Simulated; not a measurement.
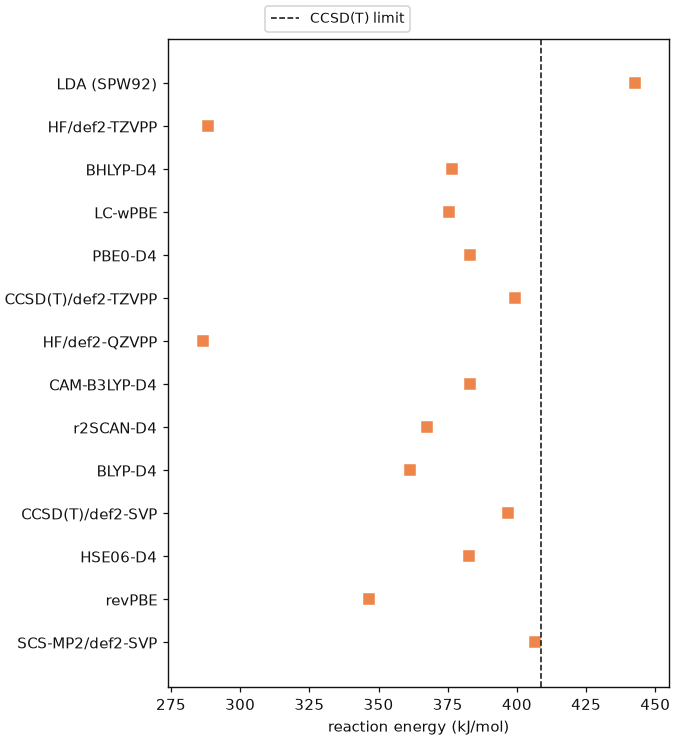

Electronic reaction energy of C₂H₂F₄ (FC(F)C(F)F) → 2 CHF₂ (F[CH]F) [doublet] (SMILES in brackets) at several levels (functionals in def2-TZVPP unless a basis is named), isolated molecules at PBE0-D4 triple-zeta geometries, minima by their frequencies, no zero-point or thermal terms. The line is frozen-core CCSD(T) at the basis limit (MP2 extrapolated from triple and quadruple zeta, plus CCSD(T) less MP2 in a smaller set). No dispersion term is added to LC-wPBE and revPBE. The distance of CCSD(T)/def2-TZVPP, CCSD(T)/def2-SVP and SCS-MP2/def2-SVP to the limit includes basis error. The limit lies 9.2 kJ/mol from CCSD(T)/def2-TZVPP, so the line itself is uncertain by a part of that.

Which level comes closest to the line (CCSD(T) limit), and which misses most?

Answer. Closest SCS-MP2/def2-SVP (406.6 kJ/mol), against 408.7 kJ/mol; farthest HF/def2-QZVPP (286.4 kJ/mol).

Give the values.

Answer.
| level | kJ/mol | less CCSD(T) limit |
| --- | --- | --- |
| LDA (SPW92) | 442.5 | 33.9 |
| HF/def2-TZVPP | 288.2 | −120.5 |
| BHLYP-D4 | 376.4 | −32.2 |
| LC-wPBE | 375.5 | −33.2 |
| PBE0-D4 | 382.9 | −25.8 |
| CCSD(T)/def2-TZVPP | 399.4 | −9.2 |
| HF/def2-QZVPP | 286.4 | −122.2 |
| CAM-B3LYP-D4 | 383.1 | −25.6 |
| r2SCAN-D4 | 367.5 | −41.1 |
| BLYP-D4 | 361.4 | −47.2 |
| CCSD(T)/def2-SVP | 396.8 | −11.9 |
| HSE06-D4 | 382.8 | −25.9 |
| revPBE | 346.7 | −61.9 |
| SCS-MP2/def2-SVP | 406.6 | −2.1 |
| CCSD(T) limit | 408.7 | 0.0 |

Note: one conformer of each flexible molecule.
